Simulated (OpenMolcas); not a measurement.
## Geometry relaxation of PH4 (charge +1) (part 1 of 4)

PH4 (phosphonium), charge +1, SMILES [PH4+], computed with CASSCF/6-31G (OpenMolcas 26.06).

The geometry comes from this level: GFN2-xTB.

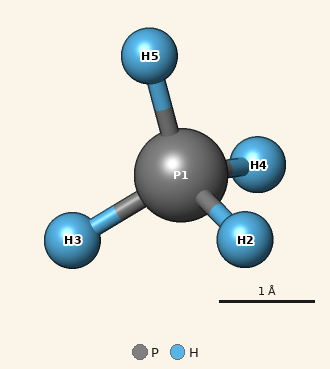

**Figure 1.** The starting structure (ball-and-stick view, seen at a tilt; atoms are numbered from 1 in the order of the input). Bond lengths as drawn: H–P 1.38 Å.

Input file:
```
&GATEWAY
Coord
5
angstrom
P       -0.000020       0.000000       0.000050
H        1.357460      -0.061330       0.210450
H       -0.617320      -1.016050       0.691010
H       -0.261860      -0.133750      -1.343340
H       -0.478250       1.211140       0.441830
Basis = 6-31G
Group = NoSym
RICD
>>> COPY $CurrDir/step2.RasOrb $Project.RasOrb
>>> EXPORT MOLCAS_MAXITER=40
>>> Do While
&SEWARD
&RASSCF
FileOrb = $Project.RasOrb
Spin = 1
Nactel = 6 0 0
Inactive = 6
Ras2 = 6
OrbListing = Nothing
OrbAppear = Compact
&SLAPAF
>>> EndDo
```

Machine: 1 thread of Arm Neoverse V2, 24 GiB of memory available, shared host.

Run as:
```bash
export MOLCAS_MEM=1860
pymolcas step4.input > step4.log
```

What the program printed:
```
--- Start Module: gateway ---

                                              &GATEWAY

                       available to each process: 1.9 GB of memory, 1 thread

++    Symmetry information:
      ---------------------

                    Character Table for C1

                             E
                    a        1  x, y, xy, Rz, z, xz, Ry, yz, Rx, I
--

++    Basis set information:
      ----------------------

      Basis set label: P.6-31G.........

      Electronic valence basis set:
      ------------------
      Associated Effective Charge  15.000000 au
      Associated Actual Charge     15.000000 au
      Nuclear Model: Point charge

      Shell  nPrim  nBasis  Cartesian Spherical Contaminant
         s      16       4        X
         p      10       3        X

      Basis set label: H.6-31G.........

      Electronic valence basis set:
      ------------------
      Associated Effective Charge   1.000000 au
      Associated Actual Charge      1.000000 au
      Nuclear Model: Point charge

      Shell  nPrim  nBasis  Cartesian Spherical Contaminant
         s       4       2        X
--

++    Molecular structure info:
      -------------------------

                    ************************************************
                    **** Cartesian Coordinates / bohr, angstrom ****
                    ************************************************

     Center  Label                x              y              z                     x              y              z
        1      P1              -0.000038       0.000000       0.000094             -0.000020       0.000000       0.000050
        2      H2               2.565228      -0.115897       0.397693              1.357460      -0.061330       0.210450
        3      H3              -1.166566      -1.920056       1.305820             -0.617320      -1.016050       0.691010
        4      H4              -0.494844      -0.252751      -2.538545             -0.261860      -0.133750      -1.343340
        5      H5              -0.903762       2.288723       0.834938             -0.478250       1.211140       0.441830

                    ***************************************
                    *    InterNuclear Distances / bohr    *
                    ***************************************

               1 P1            2 H2            3 H3            4 H4            5 H5
    1 P1       0.000000
    2 H2       2.598481        0.000000
    3 H3       2.598523        4.243344        0.000000
    4 H4       2.598731        4.243142        4.243849        0.000000
    5 H5       2.598448        4.243497        4.243185        4.243429        0.000000

                    *******************************************
                    *    InterNuclear Distances / angstrom    *
                    *******************************************

               1 P1            2 H2            3 H3            4 H4            5 H5
    1 P1       0.000000
    2 H2       1.375057        0.000000
    3 H3       1.375079        2.245481        0.000000
    4 H4       1.375189        2.245374        2.245748        0.000000
    5 H5       1.375039        2.245562        2.245397        2.245526        0.000000

                    **************************************
                    *    Valence Bond Angles / degree    *
                    **************************************
                          Atom centers                 Phi
                      2 H2       1 P1       3 H3       109.47
                      2 H2       1 P1       4 H4       109.46
                      2 H2       1 P1       5 H5       109.48
                      3 H3       1 P1       4 H4       109.48
                      3 H3       1 P1       5 H5       109.47
                      4 H4       1 P1       5 H5       109.47
--

            Nuclear Potential Energy             24.50379514 au

--- Stop Module: gateway /rc=_RC_ALL_IS_WELL_ ---

>>> COPY step2.RasOrb step4.RasOrb

>>> EXPORT MOLCAS_MAXITER = 40

--- Start Module: seward ---

                                              &SEWARD

                       available to each process: 1.9 GB of memory, 1 thread

               SEWARD will generate:
                  Multipole Moment integrals up to order  2
                  Kinetic Energy integrals
                  Nuclear Attraction integrals (point charge)
                  One-Electron Hamiltonian integrals
                  Velocity integrals
                  Orbital angular momentum around ( -0.0000   0.0000   0.0001 )
                  Velocity quadrupole around ( -0.0000   0.0000   0.0001 )
                  RI decomposed two-electron repulsion integrals stored Cholesky style
                   - acCD auxiliary basis
                   - CD Threshold:   1.00E-04

                   Integrals are discarded if absolute value <: 1.00E-14
                   Integral cutoff threshold is set to       <: 1.00E-16

            Nuclear Potential Energy             24.50379514 au

      Basis set specifications :
      Symmetry species         a
      Basis functions           21

--- Stop Module: seward /rc=_RC_ALL_IS_WELL_ ---

--- Start Module: rasscf ---

                                              &RASSCF

                       available to each process: 1.9 GB of memory, 1 thread

      Header of the ONEINT file:
      --------------------------

      OrdInt status: non-squared

      Cartesian coordinates in angstrom:
      -----------------------------------------------------
      No.  Label        X            Y            Z
      -----------------------------------------------------
       1   P1        -0.00002000   0.00000000   0.00005000
       2   H2         1.35746000  -0.06133000   0.21045000
       3   H3        -0.61732000  -1.01605000   0.69101000
       4   H4        -0.26186000  -0.13375000  -1.34334000
       5   H5        -0.47825000   1.21114000   0.44183000
      -----------------------------------------------------
      Nuclear repulsion energy =   24.50379514

++    Wave function specifications:
      -----------------------------

      Number of closed shell electrons          12
      Number of electrons in active shells       6
      Max number of holes in RAS1 space          0
      Max nr of electrons in RAS3 space          0
      Number of inactive orbitals                6
      Number of active orbitals                  6
      Number of secondary orbitals               9
      Spin quantum number                      0.0
      State symmetry                             1
--

++    Orbital specifications:
      -----------------------

      Symmetry species                           1
                                                 a
      Frozen orbitals                            0
      Inactive orbitals                          6
      Active orbitals                            6
      RAS1 orbitals                              0
      RAS2 orbitals                              6
      RAS3 orbitals                              0
      Secondary orbitals                         9
      Deleted orbitals                           0
      Number of basis functions                 21
--

++    CI expansion specifications:
      ----------------------------

      Number of CSFs                           175
      Number of spin combinations              210
      Number of determinants                   400
      Number of root(s) required                 1
      Root chosen for geometry opt.              1
      CI root used                               1

      highest root included in the CI            1
      max. size of the explicit Hamiltonian    175
--

++    Optimization specifications:
      ----------------------------

      RASSCF algorithm: LK RI/DF
      Maximum number of macro iterations       200
      Maximum number of SX iterations          100
      Threshold for RASSCF energy            1.000E-08
      Threshold for max MO rotation          1.000E-01
      Threshold for max BLB element          1.000E-04
      Level shift parameter                  5.000E-01
      Make Quasi-Newton update
--

      The MO-coefficients are taken from the file:
      step4.RasOrb
      Title: RASSCF average (pseudo-natural) orbitals

      Total molecular charge    1.00

      ************************************************************************************************************************
      *                                            Wave function control section                                             *
      ************************************************************************************************************************

                                         RASSCF iterations: Energy and convergence statistics
                                         ----------------------------------------------------

          iter iter root      energy       change     param      element    value   shift minimum  type update hh:mm:ss
 Nr of preliminary CI iterations:   1
        1   1   24    1  -342.72592530    0.00E+00  -3.22E-01*   9  19 1  2.99E-02*  0.00   0.00    SX    NO    0:00:00
        2   1    9    1  -342.74559467   -1.97E-02*  8.47E-02    8  15 1  8.46E-03*  0.00   0.00    SX    NO    0:00:00
        3   1    9    1  -342.74765112   -2.06E-03* -4.44E-02    9  13 1 -3.22E-03*  0.00   0.00    SX    NO    0:00:00
        4   1    9    1  -342.74817793   -5.27E-04* -2.50E-02    9  13 1 -1.95E-03*  0.00   0.00    SX    NO    0:00:00
        5   1    8    1  -342.74834287   -1.65E-04* -3.03E-02    6  10 1 -1.50E-03*  0.00   2.36    LS   YES    0:00:00
        6   1    8    1  -342.74842307   -8.02E-05* -6.30E-03    6  10 1 -1.06E-03*  0.00   1.12    QN   YES    0:00:00
        7   1    7    1  -342.74842960   -6.53E-06* -3.78E-03    6  10 1 -3.75E-04*  0.00   1.61    LS   YES    0:00:00
        8   1    7    1  -342.74843068   -1.08E-06* -1.82E-03    6  14 1  1.25E-04*  0.00   1.01    QN   YES    0:00:00
        9   1    6    1  -342.74843117   -4.94E-07* -4.64E-04    9  19 1 -4.34E-05   0.00   1.24    QN   YES    0:00:00
       10   1    5    1  -342.74843121   -3.19E-08* -1.51E-04    6  14 1 -9.07E-06   0.00   1.16    QN   YES    0:00:00
       11   1    5    1  -342.74843121   -3.16E-09   8.84E-05    6  14 1 -6.09E-06   0.00   1.43    QN   YES    0:00:00
      Convergence after 11 iterations
       12   1    5    1  -342.74843121   -6.08E-10   8.84E-05    8  20 1 -2.60E-06   0.00   1.43    QN   YES    0:00:00

      ************************************************************************************************************************
                                                      Wave function printout:
                       occupation of active orbitals, and spin coupling of open shells (u,d: Spin up or down)
      ************************************************************************************************************************

      Note: transformation to natural orbitals
      has been made, which may change the order of the CSFs.

      printout of CI-coefficients larger than  0.05 for root  1
      energy=    -342.748431
      conf/sym  111111     Coeff  Weight
             1  222000  -0.98281 0.96591
            13  220020   0.06714 0.00451
            27  u2d0ud  -0.06577 0.00433
            29  202200   0.06713 0.00451
            38  ud2u0d   0.06578 0.00433

      Natural orbitals and occupation numbers for root  1
      sym 1:   1.984414   1.973310   1.973316   0.022077   0.022069   0.024812

      ************************************************************************************************************************
      *                                                    Final results                                                     *
      ************************************************************************************************************************

++    Final optimization conditions:
      ------------------------------

      Average CI energy                            -342.74843121
      RASSCF energy for state  1                   -342.74843121
      Super-CI energy                                -0.00000000
      RASSCF energy change                           -0.00000000
      Max change in MO coefficients              -1.329E-04
      Max non-diagonal density matrix element     8.837E-05
      Maximum BLB matrix element                 -2.601E-06
      (orbital pair   8,  20 in symmetry   1)
      Norm of electronic gradient            4.609E-06
--

      Final state energy(ies):
      ------------------------

::    RASSCF root number  1 Total energy:   -342.74843121
      Von Neumann Entropy (Root   1) =  0.27152

      Mulliken population analysis for root number:  1
      -----------------------------------------------

++    Molecular charges:
      ------------------

      Mulliken charges per centre
      ---------------------------

                P1      H2      H3      H4      H5
      Total   14.3682  0.9095  0.9095  0.9095  0.9032

      N-E      0.6318  0.0905  0.0905  0.0905  0.0968

      Total electronic charge=   18.000000

      Total            charge=    1.000000
--

      Expectation values of various properties for root number:  1
      -----------------------------------------------------------

++    Molecular properties:
      ---------------------

      Charge (e):
                      =    1.0000
      Dipole Moment (debye):
      Origin of the operator (angstrom)=   -0.0000    0.0000    0.0000
                   X= -5.6662E-06               Y= -7.4167E-05               Z= -2.8828E-05           Total=  7.9774E-05
      Center of Charge (angstrom)
                     X=   -0.00001801               Y=   -0.00001515               Z=    0.00003680
      Quadrupole Moment (debye*angstrom):
      Origin of the operator (angstrom)=   -0.0000    0.0000    0.0000
                  XX= -1.1393E+01              XY= -1.5828E-02              XZ= -6.1581E-03              YY= -1.1359E+01
                  YZ=  1.4184E-02              ZZ= -1.1393E+01
      In traceless form (debye*angstrom)
                  XX= -1.6384E-02              XY= -2.3742E-02              XZ= -9.2371E-03              YY=  3.3460E-02
                  YZ=  2.1277E-02              ZZ= -1.7076E-02
--

      Average orbitals are written to the RASORB file
      Natural orbitals for root   1 are written to the RASORB.1 file
      Spin density orbitals for root   1 are written to the SPDORB.1 file

--- Stop Module: rasscf /rc=_RC_ALL_IS_WELL_ ---

--- Start Module: slapaf ---

                                              &SLAPAF

                       available to each process: 1.9 GB of memory, 1 thread

--- Stop Module: slapaf /rc=_RC_INVOKED_OTHER_MODULE_ ---

--- Start Module: alaska ---

                                              &ALASKA

                       available to each process: 1.9 GB of memory, 1 thread

                     Threshold for contributions to the gradient: 1.000E-07

                    ********************************************
                    * Symmetry Adapted Cartesian Displacements *
                    ********************************************

           Irreducible representation : a
           Basis function(s) of irrep: x, y, xy, Rz, z, xz, Ry, yz, Rx, I
```

The OpenMolcas run behind this (5 atoms in its input) needed 8.1 s on one thread of Arm Neoverse V2. The machine was shared, so the time is rough.
